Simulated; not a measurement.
# CH5FSSi: vertical energies of changing the electron count in Python

What does it cost to change the electron count of CH5FSSi? Wanted for CH5FSSi: vertical energies of changing the electron count.

Computed with the Python package of the program. Level of theory: CAM-B3LYP/def2-SVPD.

**1. The system**

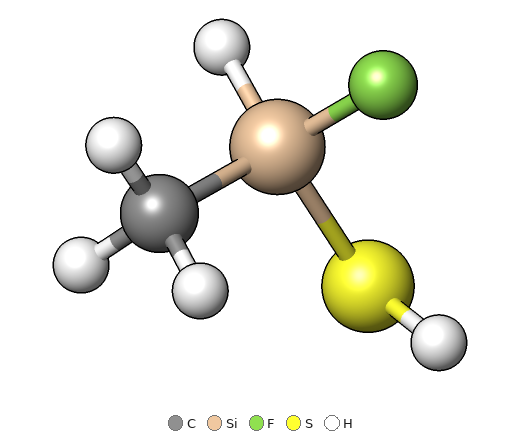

The starting structure, viewed from a chosen angle; carbon grey, silicon light orange, fluorine green, sulfur yellow, hydrogen white.

No structure file is read: the coordinates are typed or built in the script.

**2. Script**

ip_ch5fssi.py reads:

```python
import dft as az


def energy(molecule, charge=0, unpaired=0):
    calc = (
        molecule.calculation()
        .basis(gaussian='def2-SVPD')
        .functional('cam_b3lyp')
    )
    if charge:
        calc = calc.charge(charge)
    if unpaired:
        calc = calc.spin('collinear', total=unpaired)
    return calc.run(threads=1, backend='cpu').report['free_energy_ev']


def main() -> None:
    geometry = (
        az.Crystal.molecule()
        .atom('C', [-0.2027, 0.3928, -1.064])
        .atom('Si', [0.4679, -0.574, 0.2838])
        .atom('F', [1.7588, 0.1641, 0.8077])
        .atom('S', [-0.8509, -0.6749, 1.8993])
        .atom('H', [-1.167, -0.021, -1.4829])
        .atom('H', [-0.4963, 1.4654, -0.7392])
        .atom('H', [0.4765, 0.5331, -1.9073])
        .atom('H', [0.8502, -1.9231, -0.1803])
        .atom('H', [-0.7479, 0.5912, 2.3658])
    )

    parent = energy(geometry, 0, 0)
    cation = energy(geometry, 1, 1)
    print(f'E(N)   = {parent:.5f} eV')
    print(f'E(N-1) = {cation:.5f} eV  (1 unpaired)')
    print(f'vertical ionisation energy {cation - parent:.3f} eV')
    anion = energy(geometry, -1, 1)
    print(f'E(N+1) = {anion:.5f} eV  (1 unpaired)')
    print(f'vertical electron affinity {parent - anion:.3f} eV' + ('' if anion < parent else ' (unbound in this basis)'))
    print(f'fundamental gap IP - EA = {cation + anion - 2 * parent:.3f} eV')


if __name__ == '__main__':
    main()
```

**3. The calls as engine input**

The engine receives this input (first run):

```yaml
crystal:
  periodic: [false, false, false]
  atoms:
    - { symbol: C, position_ang: [-0.2027, 0.3928, -1.064] }
    - { symbol: Si, position_ang: [0.4679, -0.574, 0.2838] }
    - { symbol: F, position_ang: [1.7588, 0.1641, 0.8077] }
    - { symbol: S, position_ang: [-0.8509, -0.6749, 1.8993] }
    - { symbol: H, position_ang: [-1.167, -0.021, -1.4829] }
    - { symbol: H, position_ang: [-0.4963, 1.4654, -0.7392] }
    - { symbol: H, position_ang: [0.4765, 0.5331, -1.9073] }
    - { symbol: H, position_ang: [0.8502, -1.9231, -0.1803] }
    - { symbol: H, position_ang: [-0.7479, 0.5912, 2.3658] }
basis:
  gaussian:
    orbitals: def2-SVPD
hamiltonian:
  xc: cam_b3lyp
```

**4. The run**

On the command line:

```console
$ python ip_ch5fssi.py
```

Log:

```text
E(N)   = -22541.68797 eV
E(N-1) = -22531.59559 eV  (1 unpaired)
vertical ionisation energy 10.092 eV
E(N+1) = -22540.26517 eV  (1 unpaired)
vertical electron affinity -1.423 eV (unbound in this basis)
fundamental gap IP - EA = 11.515 eV
```

Run time: 44 s. Hardware: 1 thread of Arm Neoverse V1, shared host; peak memory 0.55 GiB.

**5. What changed from run to run**

The engine's inputs for the other runs:

Run 2, against run 1:

```diff
@@ -17,0 +18,4 @@
+magnetization:
+  spin_polarized: true
+  initial_magnetization: 1.0
+total_charge: 1.0
```

Run 3, against run 1:

```diff
@@ -17,0 +18,4 @@
+magnetization:
+  spin_polarized: true
+  initial_magnetization: 1.0
+total_charge: -1.0
```

**6. The runs side by side**

One row for each of the 3 runs:

```
run              system  unpaired or total moment  energy (eV)  <S²>  SCF cycles  CPU time (s)
  1             CH5FSSi                   not set  -22541.6880  0.00          16             5
  2  CH5FSSi, charge +1                         1  -22531.5956  0.75          26            13
  3  CH5FSSi, charge -1                         1  -22540.2652  0.75          51            25
```

Totals carry meaning only in balanced differences at one level of theory.

**7. Outcome**

| quantity | value |
| --- | --- |
| vertical ionisation energy | 10.092 eV |
| vertical electron affinity | -1.423 eV |
| runs compared | 3 |

In words: The ionisation energy is a difference of two total energies at the neutral geometry. The added electron isn't bound in this basis, so the negative affinity reflects the basis as much as the molecule. At this unrelaxed geometry removing an electron costs 10.09 eV and an added one is unbound in this basis (by 1.42 eV). Caveats:
- The geometry is a force-field or estimated start, not a minimum of this method, and the basis set is short of its limit. All parts are taken at fixed geometry, without zero-point energy. At an unrelaxed start these energies can be a whole eV from those at the minimum, and a small affinity can change sign.
- A negative electron affinity means that the anion is unbound here; its size hangs on the basis and tends to about zero as the basis grows, and so does its part in any gap built on it.
